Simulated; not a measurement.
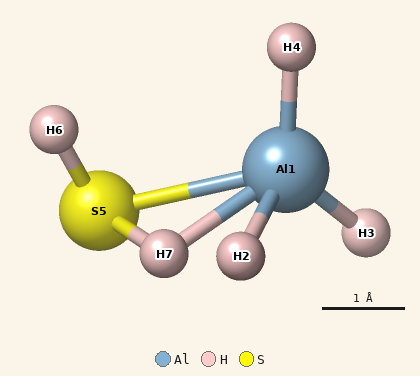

Figure 1. The structure as given in the input (ball-and-stick view, seen on its broad side; atoms are numbered from 1 in the order of the input). Sticks mark near contacts.

**Molecular dynamics, with input and output: AlH5S (part 1 of 3)**

AlH5S, computed with RKS PBE0-D4/cc-pVDZ.

It belongs to a series of runs on one base structure; here: dynamics from the highest image of the converged band. Figures and captions count atoms from 1; the log counts them from 0 in places.

### Input
```yaml
crystal:
  periodic: [false, false, false]
  atoms:
    - { symbol: Al, position_ang: [0.098395, -0.23315, -0.079331] }
    - { symbol: H, position_ang: [-0.11959, -0.06237, 1.616406] }
    - { symbol: H, position_ang: [1.564701, 0.227076, -0.474124] }
    - { symbol: H, position_ang: [-1.271661, -0.026253, -0.854641] }
    - { symbol: S, position_ang: [0.266215, -2.560905, 0.693441] }
    - { symbol: H, position_ang: [-1.073054, -2.76724, 0.63508] }
    - { symbol: H, position_ang: [0.034595, -1.22016, 1.53267] }
basis:
  gaussian: { orbitals: cc-pVDZ }
hamiltonian:
  xc: pbe0
  dispersion: d4
md:
  timestep: 0.5
  n_steps: 200
  ensemble: nve
  temperature: 300.0
  initial_velocities: maxwell_boltzmann
  seed: 11807
```

Hardware: 1 thread of Arm Neoverse V1, 24 GiB of memory available, shared host.

Command:
```bash
dft run input.yaml --threads 1 --pin off --max-ram 2048MiB --backend cpu --events-out ev --progress --plain --runs-dir out
```

### Log
```
Engine: dft, aarch64-unknown-linux-gnu
Functional definition: PBE0
  parameter a = 0.25
  parameter kappa = 0.804
  parameter beta = 0.06672455060314922
  exchange = (1 - a)*pbe_x(kappa = kappa, mu = beta*pi^2/3) + a*exact_x
  correlation = pbe_c(beta = beta)
682 factors; integrals over basis functions are off by at most 4.2e-4 eV
mean field evaluation 1: about -17505.2291 eV, gradient 1.1e1 eV
mean field evaluation 2: about -17505.5653 eV, gradient 5.5e0 eV
mean field evaluation 4: about -17505.6521 eV, gradient 3.4e-1 eV
mean field evaluation 8: about -17505.6654 eV, gradient 1.6e-2 eV
mean field -17505.66544923 eV, -643.3213394929 hartree, gradient 6.0e-5 eV, S^2 0.000000; 0 other end points of the search recorded, 0 dependent functions left out
the calculation of the forces begins
reference -17505.66547917 eV, -643.3213405932 hartree; 17, 17 occupied and 44, 44 virtual orbitals, 682 factors
md step     0: t =     0.00 fs  T =   300.0 K  F+E_penalty+E_count = -17505.75804471 eV  E_kin = 0.193890 eV  conserved = -17505.56415471 eV  (22 SCF iters)
these checks for a lower state are left out or cut short: starts, cluster_reference, orbital_swaps, neighbouring_geometries, increment
682 factors; integrals over basis functions are off by at most 4.3e-4 eV
mean field evaluation 16: about -17505.6508 eV, gradient 1.2e-3 eV
mean field -17505.66354083 eV, -643.3212693605 hartree, gradient 8.1e-5 eV, S^2 0.000000; 0 other end points of the search recorded, 0 dependent functions left out
the calculation of the forces begins
reference -17505.66357078 eV, -643.3212704613 hartree; 17, 17 occupied and 44, 44 virtual orbitals, 682 factors
md step     1: t =     0.50 fs  T =   297.1 K  F+E_penalty+E_count = -17505.75615173 eV  E_kin = 0.192011 eV  conserved = -17505.56414121 eV  (23 SCF iters)
[... from here on the SCF iterations and repeated set-up lines of each step are left out, up to the last step ...]
md step     2: t =     1.00 fs  T =   288.3 K  F+E_penalty+E_count = -17505.75042957 eV  E_kin = 0.186328 eV  conserved = -17505.56410195 eV  (24 SCF iters)
md step     3: t =     1.50 fs  T =   274.6 K  F+E_penalty+E_count = -17505.74150182 eV  E_kin = 0.177463 eV  conserved = -17505.56403924 eV  (24 SCF iters)
md step     4: t =     2.00 fs  T =   257.5 K  F+E_penalty+E_count = -17505.73036063 eV  E_kin = 0.166402 eV  conserved = -17505.56395899 eV  (24 SCF iters)
md step     5: t =     2.50 fs  T =   238.9 K  F+E_penalty+E_count = -17505.71827084 eV  E_kin = 0.154400 eV  conserved = -17505.56387035 eV  (24 SCF iters)
md step     6: t =     3.00 fs  T =   221.0 K  F+E_penalty+E_count = -17505.70662703 eV  E_kin = 0.142843 eV  conserved = -17505.56378398 eV  (21 SCF iters)
md step     7: t =     3.50 fs  T =   205.9 K  F+E_penalty+E_count = -17505.69678530 eV  E_kin = 0.133075 eV  conserved = -17505.56371069 eV  (21 SCF iters)
md step     8: t =     4.00 fs  T =   195.3 K  F+E_penalty+E_count = -17505.68989881 eV  E_kin = 0.126241 eV  conserved = -17505.56365828 eV  (22 SCF iters)
md step     9: t =     4.50 fs  T =   190.6 K  F+E_penalty+E_count = -17505.68679445 eV  E_kin = 0.123164 eV  conserved = -17505.56363023 eV  (21 SCF iters)
md step    10: t =     5.00 fs  T =   192.3 K  F+E_penalty+E_count = -17505.68791716 eV  E_kin = 0.124292 eV  conserved = -17505.56362505 eV  (22 SCF iters)
md step    11: t =     5.50 fs  T =   200.7 K  F+E_penalty+E_count = -17505.69335263 eV  E_kin = 0.129716 eV  conserved = -17505.56363708 eV  (24 SCF iters)
md step    12: t =     6.00 fs  T =   215.5 K  F+E_penalty+E_count = -17505.70291663 eV  E_kin = 0.139258 eV  conserved = -17505.56365822 eV  (23 SCF iters)
md step    13: t =     6.50 fs  T =   236.1 K  F+E_penalty+E_count = -17505.71628094 eV  E_kin = 0.152600 eV  conserved = -17505.56368130 eV  (24 SCF iters)
md step    14: t =     7.00 fs  T =   262.1 K  F+E_penalty+E_count = -17505.73309029 eV  E_kin = 0.169387 eV  conserved = -17505.56370288 eV  (23 SCF iters)
md step    15: t =     7.50 fs  T =   292.9 K  F+E_penalty+E_count = -17505.75302345 eV  E_kin = 0.189296 eV  conserved = -17505.56372700 eV  (23 SCF iters)
md step    16: t =     8.00 fs  T =   328.0 K  F+E_penalty+E_count = -17505.77574852 eV  E_kin = 0.211979 eV  conserved = -17505.56376907 eV  (24 SCF iters)
md step    17: t =     8.50 fs  T =   366.5 K  F+E_penalty+E_count = -17505.80072232 eV  E_kin = 0.236864 eV  conserved = -17505.56385788 eV  (24 SCF iters)
md step    18: t =     9.00 fs  T =   406.6 K  F+E_penalty+E_count = -17505.82680571 eV  E_kin = 0.262773 eV  conserved = -17505.56403267 eV  (24 SCF iters)
md step    19: t =     9.50 fs  T =   444.7 K  F+E_penalty+E_count = -17505.85175360 eV  E_kin = 0.287425 eV  conserved = -17505.56432888 eV  (24 SCF iters)
md step    20: t =    10.00 fs  T =   474.9 K  F+E_penalty+E_count = -17505.87174302 eV  E_kin = 0.306949 eV  conserved = -17505.56479415 eV  (23 SCF iters, 3 dispersion substeps)
md step    21: t =    10.50 fs  T =   488.5 K  F+E_penalty+E_count = -17505.88107698 eV  E_kin = 0.315718 eV  conserved = -17505.56535933 eV  (23 SCF iters, 3 dispersion substeps)
md step    22: t =    11.00 fs  T =   475.8 K  F+E_penalty+E_count = -17505.87325824 eV  E_kin = 0.307492 eV  conserved = -17505.56576656 eV  (23 SCF iters, 3 dispersion substeps)
md step    23: t =    11.50 fs  T =   432.7 K  F+E_penalty+E_count = -17505.84519256 eV  E_kin = 0.279658 eV  conserved = -17505.56553410 eV  (23 SCF iters, 3 dispersion substeps)
md step    24: t =    12.00 fs  T =   370.9 K  F+E_penalty+E_count = -17505.80397990 eV  E_kin = 0.239684 eV  conserved = -17505.56429614 eV  (24 SCF iters, 3 dispersion substeps)
md step    25: t =    12.50 fs  T =   322.3 K  F+E_penalty+E_count = -17505.77087722 eV  E_kin = 0.208303 eV  conserved = -17505.56257452 eV  (24 SCF iters, 3 dispersion substeps)
md step    26: t =    13.00 fs  T =   325.5 K  F+E_penalty+E_count = -17505.77228107 eV  E_kin = 0.210399 eV  conserved = -17505.56188159 eV  (24 SCF iters, 3 dispersion substeps)
md step    27: t =    13.50 fs  T =   394.8 K  F+E_penalty+E_count = -17505.81823379 eV  E_kin = 0.255179 eV  conserved = -17505.56305471 eV  (22 SCF iters, 3 dispersion substeps)
md step    28: t =    14.00 fs  T =   504.7 K  F+E_penalty+E_count = -17505.89122025 eV  E_kin = 0.326180 eV  conserved = -17505.56503986 eV  (24 SCF iters, 3 dispersion substeps)
md step    29: t =    14.50 fs  T =   610.3 K  F+E_penalty+E_count = -17505.96074828 eV  E_kin = 0.394436 eV  conserved = -17505.56631228 eV  (24 SCF iters, 3 dispersion substeps)
md step    30: t =    15.00 fs  T =   679.2 K  F+E_penalty+E_count = -17506.00541864 eV  E_kin = 0.438982 eV  conserved = -17505.56643622 eV  (24 SCF iters, 3 dispersion substeps)
md step    31: t =    15.50 fs  T =   704.0 K  F+E_penalty+E_count = -17506.02082765 eV  E_kin = 0.454993 eV  conserved = -17505.56583509 eV  (24 SCF iters, 3 dispersion substeps)
md step    32: t =    16.00 fs  T =   696.0 K  F+E_penalty+E_count = -17506.01487151 eV  E_kin = 0.449842 eV  conserved = -17505.56502973 eV  (24 SCF iters, 3 dispersion substeps)
md step    33: t =    16.50 fs  T =   674.2 K  F+E_penalty+E_count = -17506.00008163 eV  E_kin = 0.435706 eV  conserved = -17505.56437528 eV  (24 SCF iters, 3 dispersion substeps)
md step    34: t =    17.00 fs  T =   652.0 K  F+E_penalty+E_count = -17505.98521765 eV  E_kin = 0.421403 eV  conserved = -17505.56381498 eV  (23 SCF iters, 3 dispersion substeps)
md step    35: t =    17.50 fs  T =   640.9 K  F+E_penalty+E_count = -17505.97756778 eV  E_kin = 0.414216 eV  conserved = -17505.56335184 eV  (23 SCF iters, 3 dispersion substeps)
md step    36: t =    18.00 fs  T =   652.7 K  F+E_penalty+E_count = -17505.98493519 eV  E_kin = 0.421866 eV  conserved = -17505.56306877 eV  (24 SCF iters, 3 dispersion substeps)
md step    37: t =    18.50 fs  T =   694.9 K  F+E_penalty+E_count = -17506.01210102 eV  E_kin = 0.449084 eV  conserved = -17505.56301687 eV  (24 SCF iters, 3 dispersion substeps)
md step    38: t =    19.00 fs  T =   767.9 K  F+E_penalty+E_count = -17506.05958645 eV  E_kin = 0.496273 eV  conserved = -17505.56331374 eV  (24 SCF iters, 3 dispersion substeps)
md step    39: t =    19.50 fs  T =   863.0 K  F+E_penalty+E_count = -17506.12182470 eV  E_kin = 0.557736 eV  conserved = -17505.56408858 eV  (23 SCF iters, 3 dispersion substeps)
md step    40: t =    20.00 fs  T =   963.8 K  F+E_penalty+E_count = -17506.18819134 eV  E_kin = 0.622878 eV  conserved = -17505.56531305 eV  (24 SCF iters, 3 dispersion substeps)
md step    41: t =    20.50 fs  T =  1046.5 K  F+E_penalty+E_count = -17506.24351005 eV  E_kin = 0.676355 eV  conserved = -17505.56715527 eV  (22 SCF iters, 3 dispersion substeps)
md step    42: t =    21.00 fs  T =  1072.9 K  F+E_penalty+E_count = -17506.26189314 eV  E_kin = 0.693410 eV  conserved = -17505.56848266 eV  (23 SCF iters, 3 dispersion substeps)
md step    43: t =    21.50 fs  T =  1023.7 K  F+E_penalty+E_count = -17506.22896114 eV  E_kin = 0.661604 eV  conserved = -17505.56735719 eV  (23 SCF iters, 3 dispersion substeps)
md step    44: t =    22.00 fs  T =   937.1 K  F+E_penalty+E_count = -17506.16884758 eV  E_kin = 0.605640 eV  conserved = -17505.56320752 eV  (23 SCF iters, 3 dispersion substeps)
md step    45: t =    22.50 fs  T =   905.8 K  F+E_penalty+E_count = -17506.14553821 eV  E_kin = 0.585407 eV  conserved = -17505.56013118 eV  (24 SCF iters, 3 dispersion substeps)
md step    46: t =    23.00 fs  T =   990.5 K  F+E_penalty+E_count = -17506.20266744 eV  E_kin = 0.640165 eV  conserved = -17505.56250292 eV  (24 SCF iters, 3 dispersion substeps)
md step    47: t =    23.50 fs  T =  1143.5 K  F+E_penalty+E_count = -17506.30628883 eV  E_kin = 0.739059 eV  conserved = -17505.56722972 eV  (24 SCF iters, 3 dispersion substeps)
md step    48: t =    24.00 fs  T =  1262.9 K  F+E_penalty+E_count = -17506.38551324 eV  E_kin = 0.816235 eV  conserved = -17505.56927843 eV  (24 SCF iters, 3 dispersion substeps)
md step    49: t =    24.50 fs  T =  1293.0 K  F+E_penalty+E_count = -17506.40394685 eV  E_kin = 0.835669 eV  conserved = -17505.56827813 eV  (24 SCF iters, 3 dispersion substeps)
md step    50: t =    25.00 fs  T =  1247.7 K  F+E_penalty+E_count = -17506.37257077 eV  E_kin = 0.806382 eV  conserved = -17505.56618896 eV  (24 SCF iters, 3 dispersion substeps)
md step    51: t =    25.50 fs  T =  1173.1 K  F+E_penalty+E_count = -17506.32283623 eV  E_kin = 0.758150 eV  conserved = -17505.56468607 eV  (24 SCF iters, 3 dispersion substeps)
md step    52: t =    26.00 fs  T =  1097.5 K  F+E_penalty+E_count = -17506.27254024 eV  E_kin = 0.709295 eV  conserved = -17505.56324530 eV  (24 SCF iters, 3 dispersion substeps)
md step    53: t =    26.50 fs  T =  1052.2 K  F+E_penalty+E_count = -17506.24251093 eV  E_kin = 0.680058 eV  conserved = -17505.56245268 eV  (24 SCF iters, 3 dispersion substeps)
md step    54: t =    27.00 fs  T =  1060.3 K  F+E_penalty+E_count = -17506.24767077 eV  E_kin = 0.685287 eV  conserved = -17505.56238356 eV  (21 SCF iters, 3 dispersion substeps)
md step    55: t =    27.50 fs  T =  1123.0 K  F+E_penalty+E_count = -17506.28890404 eV  E_kin = 0.725790 eV  conserved = -17505.56311363 eV  (24 SCF iters, 3 dispersion substeps)
md step    56: t =    28.00 fs  T =  1218.4 K  F+E_penalty+E_count = -17506.35206110 eV  E_kin = 0.787466 eV  conserved = -17505.56459528 eV  (23 SCF iters, 3 dispersion substeps)
md step    57: t =    28.50 fs  T =  1316.9 K  F+E_penalty+E_count = -17506.41753547 eV  E_kin = 0.851084 eV  conserved = -17505.56645125 eV  (23 SCF iters, 3 dispersion substeps)
md step    58: t =    29.00 fs  T =  1381.3 K  F+E_penalty+E_count = -17506.46164009 eV  E_kin = 0.892712 eV  conserved = -17505.56892760 eV  (23 SCF iters, 3 dispersion substeps)
md step    59: t =    29.50 fs  T =  1359.4 K  F+E_penalty+E_count = -17506.44828119 eV  E_kin = 0.878589 eV  conserved = -17505.56969198 eV  (23 SCF iters, 3 dispersion substeps)
md step    60: t =    30.00 fs  T =  1248.6 K  F+E_penalty+E_count = -17506.37323097 eV  E_kin = 0.806946 eV  conserved = -17505.56628502 eV  (23 SCF iters, 3 dispersion substeps)
md step    61: t =    30.50 fs  T =  1134.8 K  F+E_penalty+E_count = -17506.29399190 eV  E_kin = 0.733438 eV  conserved = -17505.56055349 eV  (24 SCF iters, 3 dispersion substeps)
md step    62: t =    31.00 fs  T =  1136.1 K  F+E_penalty+E_count = -17506.29418397 eV  E_kin = 0.734257 eV  conserved = -17505.55992647 eV  (21 SCF iters, 3 dispersion substeps)
md step    63: t =    31.50 fs  T =  1264.2 K  F+E_penalty+E_count = -17506.38248085 eV  E_kin = 0.817066 eV  conserved = -17505.56541512 eV  (24 SCF iters, 3 dispersion substeps)
md step    64: t =    32.00 fs  T =  1408.1 K  F+E_penalty+E_count = -17506.47971204 eV  E_kin = 0.910082 eV  conserved = -17505.56962966 eV  (23 SCF iters, 3 dispersion substeps)
md step    65: t =    32.50 fs  T =  1467.1 K  F+E_penalty+E_count = -17506.51766285 eV  E_kin = 0.948191 eV  conserved = -17505.56947182 eV  (23 SCF iters, 3 dispersion substeps)
md step    66: t =    33.00 fs  T =  1429.4 K  F+E_penalty+E_count = -17506.49087742 eV  E_kin = 0.923791 eV  conserved = -17505.56708594 eV  (23 SCF iters, 3 dispersion substeps)
md step    67: t =    33.50 fs  T =  1343.6 K  F+E_penalty+E_count = -17506.43328635 eV  E_kin = 0.868361 eV  conserved = -17505.56492500 eV  (24 SCF iters, 3 dispersion substeps)
md step    68: t =    34.00 fs  T =  1255.9 K  F+E_penalty+E_count = -17506.37502954 eV  E_kin = 0.811685 eV  conserved = -17505.56334466 eV  (24 SCF iters, 3 dispersion substeps)
md step    69: t =    34.50 fs  T =  1198.0 K  F+E_penalty+E_count = -17506.33662687 eV  E_kin = 0.774235 eV  conserved = -17505.56239165 eV  (24 SCF iters, 3 dispersion substeps)
md step    70: t =    35.00 fs  T =  1195.8 K  F+E_penalty+E_count = -17506.33514135 eV  E_kin = 0.772820 eV  conserved = -17505.56232088 eV  (20 SCF iters, 3 dispersion substeps)
md step    71: t =    35.50 fs  T =  1251.4 K  F+E_penalty+E_count = -17506.37190518 eV  E_kin = 0.808770 eV  conserved = -17505.56313500 eV  (21 SCF iters, 3 dispersion substeps)
md step    72: t =    36.00 fs  T =  1342.3 K  F+E_penalty+E_count = -17506.43217619 eV  E_kin = 0.867504 eV  conserved = -17505.56467188 eV  (23 SCF iters, 3 dispersion substeps)
md step    73: t =    36.50 fs  T =  1437.1 K  F+E_penalty+E_count = -17506.49559957 eV  E_kin = 0.928785 eV  conserved = -17505.56681443 eV  (23 SCF iters, 3 dispersion substeps)
md step    74: t =    37.00 fs  T =  1490.1 K  F+E_penalty+E_count = -17506.53245960 eV  E_kin = 0.963055 eV  conserved = -17505.56940425 eV  (23 SCF iters, 3 dispersion substeps)
md step    75: t =    37.50 fs  T =  1447.7 K  F+E_penalty+E_count = -17506.50565327 eV  E_kin = 0.935642 eV  conserved = -17505.57001113 eV  (23 SCF iters, 3 dispersion substeps)
md step    76: t =    38.00 fs  T =  1312.6 K  F+E_penalty+E_count = -17506.41439399 eV  E_kin = 0.848315 eV  conserved = -17505.56607911 eV  (23 SCF iters, 3 dispersion substeps)
md step    77: t =    38.50 fs  T =  1182.3 K  F+E_penalty+E_count = -17506.32416458 eV  E_kin = 0.764088 eV  conserved = -17505.56007632 eV  (23 SCF iters, 3 dispersion substeps)
md step    78: t =    39.00 fs  T =  1179.2 K  F+E_penalty+E_count = -17506.32214334 eV  E_kin = 0.762093 eV  conserved = -17505.56005068 eV  (21 SCF iters, 3 dispersion substeps)
md step    79: t =    39.50 fs  T =  1303.7 K  F+E_penalty+E_count = -17506.40866935 eV  E_kin = 0.842605 eV  conserved = -17505.56606455 eV  (27 SCF iters, 3 dispersion substeps)
md step    80: t =    40.00 fs  T =  1433.4 K  F+E_penalty+E_count = -17506.49646011 eV  E_kin = 0.926395 eV  conserved = -17505.57006474 eV  (25 SCF iters, 3 dispersion substeps)
md step    81: t =    40.50 fs  T =  1469.3 K  F+E_penalty+E_count = -17506.51911034 eV  E_kin = 0.949611 eV  conserved = -17505.56949979 eV  (25 SCF iters, 3 dispersion substeps)
md step    82: t =    41.00 fs  T =  1407.7 K  F+E_penalty+E_count = -17506.47667388 eV  E_kin = 0.909767 eV  conserved = -17505.56690670 eV  (25 SCF iters, 3 dispersion substeps)
md step    83: t =    41.50 fs  T =  1301.5 K  F+E_penalty+E_count = -17506.40581975 eV  E_kin = 0.841134 eV  conserved = -17505.56468603 eV  (25 SCF iters, 3 dispersion substeps)
md step    84: t =    42.00 fs  T =  1198.8 K  F+E_penalty+E_count = -17506.33792469 eV  E_kin = 0.774798 eV  conserved = -17505.56312669 eV  (26 SCF iters, 3 dispersion substeps)
md step    85: t =    42.50 fs  T =  1132.8 K  F+E_penalty+E_count = -17506.29442864 eV  E_kin = 0.732117 eV  conserved = -17505.56231125 eV  (26 SCF iters, 3 dispersion substeps)
md step    86: t =    43.00 fs  T =  1125.5 K  F+E_penalty+E_count = -17506.28977551 eV  E_kin = 0.727381 eV  conserved = -17505.56239465 eV  (21 SCF iters, 3 dispersion substeps)
md step    87: t =    43.50 fs  T =  1174.4 K  F+E_penalty+E_count = -17506.32240751 eV  E_kin = 0.759022 eV  conserved = -17505.56338573 eV  (26 SCF iters, 3 dispersion substeps)
md step    88: t =    44.00 fs  T =  1254.4 K  F+E_penalty+E_count = -17506.37576743 eV  E_kin = 0.810721 eV  conserved = -17505.56504683 eV  (26 SCF iters, 3 dispersion substeps)
md step    89: t =    44.50 fs  T =  1330.5 K  F+E_penalty+E_count = -17506.42744491 eV  E_kin = 0.859902 eV  conserved = -17505.56754320 eV  (26 SCF iters, 3 dispersion substeps)
md step    90: t =    45.00 fs  T =  1348.1 K  F+E_penalty+E_count = -17506.44122411 eV  E_kin = 0.871246 eV  conserved = -17505.56997771 eV  (27 SCF iters, 3 dispersion substeps)
md step    91: t =    45.50 fs  T =  1260.9 K  F+E_penalty+E_count = -17506.38452909 eV  E_kin = 0.814890 eV  conserved = -17505.56963915 eV  (26 SCF iters, 3 dispersion substeps)
md step    92: t =    46.00 fs  T =  1094.5 K  F+E_penalty+E_count = -17506.27188571 eV  E_kin = 0.707353 eV  conserved = -17505.56453239 eV  (27 SCF iters, 3 dispersion substeps)
md step    93: t =    46.50 fs  T =   967.3 K  F+E_penalty+E_count = -17506.18433643 eV  E_kin = 0.625165 eV  conserved = -17505.55917189 eV  (28 SCF iters, 3 dispersion substeps)
md step    94: t =    47.00 fs  T =   986.1 K  F+E_penalty+E_count = -17506.19852587 eV  E_kin = 0.637306 eV  conserved = -17505.56121998 eV  (21 SCF iters, 3 dispersion substeps)
md step    95: t =    47.50 fs  T =  1111.4 K  F+E_penalty+E_count = -17506.28579288 eV  E_kin = 0.718294 eV  conserved = -17505.56749844 eV  (26 SCF iters, 3 dispersion substeps)
md step    96: t =    48.00 fs  T =  1211.1 K  F+E_penalty+E_count = -17506.35293949 eV  E_kin = 0.782705 eV  conserved = -17505.57023449 eV  (26 SCF iters, 3 dispersion substeps)
md step    97: t =    48.50 fs  T =  1209.5 K  F+E_penalty+E_count = -17506.35046091 eV  E_kin = 0.781690 eV  conserved = -17505.56877100 eV  (26 SCF iters, 3 dispersion substeps)
md step    98: t =    49.00 fs  T =  1124.4 K  F+E_penalty+E_count = -17506.29269870 eV  E_kin = 0.726691 eV  conserved = -17505.56600813 eV  (27 SCF iters, 3 dispersion substeps)
md step    99: t =    49.50 fs  T =  1014.1 K  F+E_penalty+E_count = -17506.21934560 eV  E_kin = 0.655421 eV  conserved = -17505.56392413 eV  (26 SCF iters, 3 dispersion substeps)
md step   100: t =    50.00 fs  T =   924.3 K  F+E_penalty+E_count = -17506.15994256 eV  E_kin = 0.597404 eV  conserved = -17505.56253894 eV  (27 SCF iters, 3 dispersion substeps)
md step   101: t =    50.50 fs  T =   886.7 K  F+E_penalty+E_count = -17506.13512770 eV  E_kin = 0.573086 eV  conserved = -17505.56204126 eV  (21 SCF iters, 3 dispersion substeps)
md step   102: t =    51.00 fs  T =   915.1 K  F+E_penalty+E_count = -17506.15385713 eV  E_kin = 0.591406 eV  conserved = -17505.56245123 eV  (24 SCF iters, 3 dispersion substeps)
md step   103: t =    51.50 fs  T =   998.3 K  F+E_penalty+E_count = -17506.20894383 eV  E_kin = 0.645180 eV  conserved = -17505.56376395 eV  (27 SCF iters, 3 dispersion substeps)
```

Time and hardware: the PBE0-D4/cc-pVDZ dynamics run behind this (7 atoms in its input) took 5.7 min of wall time on one thread of Arm Neoverse V1. The machine was shared, so the time is rough. The program was a development build.
